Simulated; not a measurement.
## Geometry relaxation of CNO

- system: CNO, multiplicity 2
- method: PBE0/def2-SVP, UKS

Figures and captions count atoms from 1; the log counts them from 0 in places.

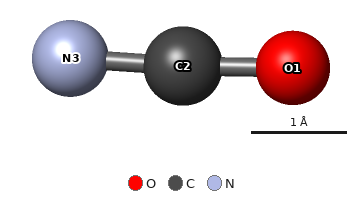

Figure 1. The starting structure (ball-and-stick view, seen at a tilt; atoms are numbered from 1 in the order of the input).

## Input
```yaml
crystal:
  periodic: [false, false, false]
  atoms:
    - symbol: O
      position_ang: [1.570300, -2.129800, 1.227400]
    - symbol: C
      position_ang: [1.069400, -1.201300, 0.724700]
    - symbol: "N"
      position_ang: [0.608600, -0.217300, 0.215700]
basis:
  gaussian:
    orbitals: def2-SVP
magnetization:
  spin_polarized: true
  initial_magnetization: 1
hamiltonian:
  xc: pbe0
relax: {}
```

Launched with:
```bash
dft run input.yaml --threads 1 --pin off --max-ram 3480MiB --events-out events.jsonl --progress --plain --runs-dir runs
```

## Output
```
The last accepted step is kept in runs//last_step.txt (removed where the run ends without a failure and the disk answers)
Functional definition: PBE0
  name "PBE0"
  parameter a = 0.25
  parameter kappa = 0.804
  parameter beta = 0.06672455060314922
  exchange = (1 - a)*pbe_x(kappa = kappa, mu = beta*pi^2/3) + a*exact_x
  correlation = pbe_c(beta = beta)
459 factors; integrals over basis functions are off by at most 3.9e-4 eV
mean field evaluation 1: about -4561.2267 eV, gradient 2.1e1 eV
mean field evaluation 2: about -4560.2274 eV, gradient 2.7e1 eV
mean field evaluation 4: about -4562.9151 eV, gradient 2.2e0 eV
mean field evaluation 8: about -4562.9764 eV, gradient 4.0e-2 eV
mean field evaluation 16: about -4562.9764 eV, gradient 4.1e-5 eV
mean field evaluation 32: about -4562.9764 eV, gradient 9.8e-9 eV
mean field -4562.97643471 eV, -167.6862910791 hartree, gradient 7.5e-11 eV, S^2 0.765534; 1 other end points of the search recorded, 0 dependent functions left out
the calculation of the forces begins
reference -4562.97644512 eV, -167.6862914617 hartree; 11, 10 occupied and 31, 32 virtual orbitals, 459 factors
relax step   1: F+E_penalty+E_count = -4562.97643471 eV  Δ(F+E_penalty+E_count) = +0.000e0 eV  max|allowed force component| = 1.764e0 eV/Å  Δτ_max = 0.0000 Å  (168 SCF iters, accepted)
these checks for a lower state are left out or cut short: starts, cluster_reference, orbital_swaps, neighbouring_geometries, increment
459 factors; integrals over basis functions are off by at most 4.1e-4 eV
mean field -4563.00720731 eV, -167.6874219511 hartree, gradient 5.1e-6 eV, S^2 0.765905; 0 other end points of the search recorded, 0 dependent functions left out
the calculation of the forces begins
reference -4563.00721777 eV, -167.6874223355 hartree; 11, 10 occupied and 31, 32 virtual orbitals, 459 factors
relax step   2: F+E_penalty+E_count = -4563.00720731 eV  Δ(F+E_penalty+E_count) = -3.077e-2 eV  max|allowed force component| = 3.659e-1 eV/Å  Δτ_max = 0.0169 Å  (60 SCF iters, accepted)
these checks for a lower state are left out or cut short: starts, cluster_reference, orbital_swaps, neighbouring_geometries, increment
459 factors; integrals over basis functions are off by at most 4.1e-4 eV
mean field evaluation 64: about -4563.0088 eV, gradient 1.4e-3 eV
mean field -4563.00881908 eV, -167.6874811827 hartree, gradient 9.6e-6 eV, S^2 0.765689; 0 other end points of the search recorded, 0 dependent functions left out
the calculation of the forces begins
reference -4563.00882954 eV, -167.6874815671 hartree; 11, 10 occupied and 31, 32 virtual orbitals, 459 factors
relax step   3: F+E_penalty+E_count = -4563.00881908 eV  Δ(F+E_penalty+E_count) = -1.612e-3 eV  max|allowed force component| = 2.142e-1 eV/Å  Δτ_max = 0.0031 Å  (54 SCF iters, accepted)
these checks for a lower state are left out or cut short: starts, cluster_reference, orbital_swaps, neighbouring_geometries, increment
459 factors; integrals over basis functions are off by at most 4.0e-4 eV
mean field evaluation 96: about -4563.0111 eV, gradient 4.3e-3 eV
mean field -4563.01107028 eV, -167.6875639129 hartree, gradient 3.3e-6 eV, S^2 0.765485; 0 other end points of the search recorded, 0 dependent functions left out
the calculation of the forces begins
reference -4563.01108073 eV, -167.6875642969 hartree; 11, 10 occupied and 31, 32 virtual orbitals, 459 factors
relax step   4: F+E_penalty+E_count = -4563.01107028 eV  Δ(F+E_penalty+E_count) = -2.251e-3 eV  max|allowed force component| = 2.287e-2 eV/Å  Δτ_max = 0.0157 Å  (155 SCF iters, accepted)
these checks for a lower state are left out or cut short: starts, cluster_reference, orbital_swaps, neighbouring_geometries, increment
459 factors; integrals over basis functions are off by at most 4.0e-4 eV
mean field evaluation 128: about -4563.0111 eV, gradient 1.3e-5 eV
mean field -4563.01107591 eV, -167.6875641198 hartree, gradient 2.6e-10 eV, S^2 0.765511; 0 other end points of the search recorded, 0 dependent functions left out
the calculation of the forces begins
reference -4563.01108638 eV, -167.6875645043 hartree; 11, 10 occupied and 31, 32 virtual orbitals, 459 factors
relax step   5: F+E_penalty+E_count = -4563.01107591 eV  Δ(F+E_penalty+E_count) = -5.628e-6 eV  max|allowed force component| = 9.892e-4 eV/Å  Δτ_max = 0.0003 Å  (197 SCF iters, accepted)
459 factors; integrals over basis functions are off by at most 4.0e-4 eV
mean field evaluation 160: about -4562.9484 eV, gradient 2.8e0 eV
```

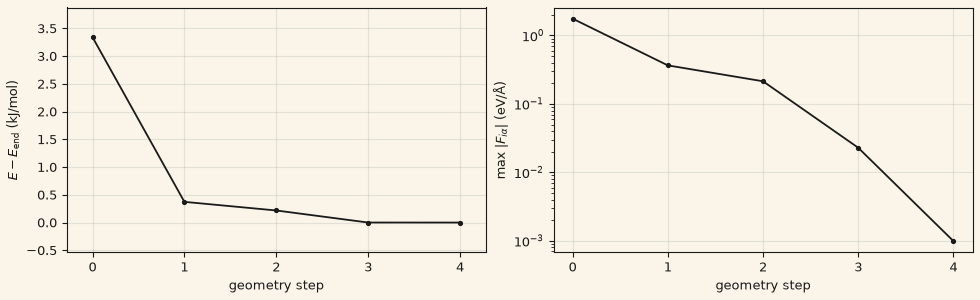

Figure 2. Progress of the relaxation, step by step (the first geometry is step 0 here and step 1 in the log).

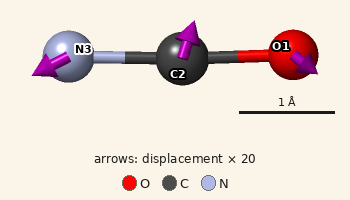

Figure 3. The starting structure with the displacements as pink arrows, magnified 20 times (ball-and-stick view, seen on its broad side). The two geometries are laid on each other by the best rigid fit. The largest move after the best rigid fit is that of N3, 0.022 Å. Largest moves by element: N 0.022 Å, C 0.021 Å, O 0.017 Å. Among the contacts that change: C2–N3 1.200 → 1.225 Å, O1–C2 1.169 → 1.175 Å. Among the angles that change: O1–C2–N3 177.0° → 180.0°. After 4 geometry steps the energy has fallen by 3.34 kJ/mol. Largest force component: 1.8 eV/Å at the start, 0.00099 eV/Å at the end. (Atoms are counted from 1 in the order of the input.)

```
mean field -4563.01107591 eV, -167.6875641198 hartree, gradient 2.6e-10 eV, S^2 0.765511; 4 other end points of the search recorded, 0 dependent functions left out
the calculation of the forces begins
reference -4563.01108638 eV, -167.6875645043 hartree; 11, 10 occupied and 31, 32 virtual orbitals, 459 factors
Total energy: -4563.01108638 eV, -167.6875645043 hartree
Atom 0 at     1.566596    -2.145571     1.231798 Å, force    -0.000496     0.000989    -0.000523 eV/Å
Atom 1 at     1.089609    -1.196415     0.729801 Å, force     0.000472    -0.000942     0.000499 eV/Å
Atom 2 at     0.592095    -0.206414     0.206201 Å, force     0.000024    -0.000047     0.000025 eV/Å
Dipole moment:     0.063556    -0.126470     0.066889 e Å
```

## Trajectory as extended XYZ (Å, eV, eV/Å), 5 frames, from step=1 to step=5
```
3
Properties=species:S:1:pos:R:3:forces:R:3 step=1 energy=-4562.97643
O     1.5703   -2.1298    1.2274    0.3196  -0.8644   0.4182
C     1.0694   -1.2013    0.7247    0.6452  -0.8999   0.5414
N     0.6086   -0.2173    0.2157   -0.9647   1.7643  -0.9596
3
Properties=species:S:1:pos:R:3:forces:R:3 step=2 energy=-4563.00721
O     1.5745   -2.1407    1.2327   -0.1468   0.0429  -0.0652
C     1.0729   -1.2036    0.7267    0.3659  -0.2609   0.2176
N     0.6009   -0.2042    0.2084   -0.2191   0.2180  -0.1524
3
Properties=species:S:1:pos:R:3:forces:R:3 step=3 energy=-4563.00882
O     1.5737   -2.1420    1.2329   -0.1249   0.0358  -0.0552
C     1.0758   -1.2037    0.7277    0.2142  -0.0148   0.0780
N     0.5988   -0.2028    0.2072   -0.0893  -0.0210  -0.0228
3
Properties=species:S:1:pos:R:3:forces:R:3 step=4 energy=-4563.01107
O     1.5665   -2.1454    1.2317    0.0112  -0.0229   0.0120
C     1.0896   -1.1965    0.7298   -0.0038   0.0087  -0.0044
N     0.5922   -0.2066    0.2063   -0.0074   0.0141  -0.0076
3
Properties=species:S:1:pos:R:3:forces:R:3 step=5 energy=-4563.01108
O     1.5666   -2.1456    1.2318   -0.0005   0.0010  -0.0005
C     1.0896   -1.1964    0.7298    0.0005  -0.0009   0.0005
N     0.5921   -0.2064    0.2062    0.0000   0.0000   0.0000
```

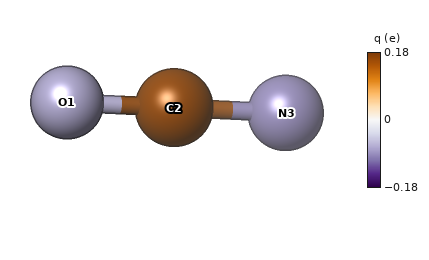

Figure 4. Mulliken charges, as the colour of each atom (ball-and-stick view, seen at a tilt; atoms are numbered from 1 in the order of the input). By element: O −0.07, C +0.17 and N −0.10 e.

## Results in brief

- outcome: converged
- total energy: −167.687565 hartree
- basis functions: 42
- largest force: 0.001 eV/Å
- ⟨S²⟩: 0.766
- SCF solution under orbital rotations: stable
- dipole moment: 0.75 D
- hardware: 1 thread of Arm Neoverse V1, 24 GiB of memory available, shared host
- wall time: 28 s
- peak memory: 0.11 GiB
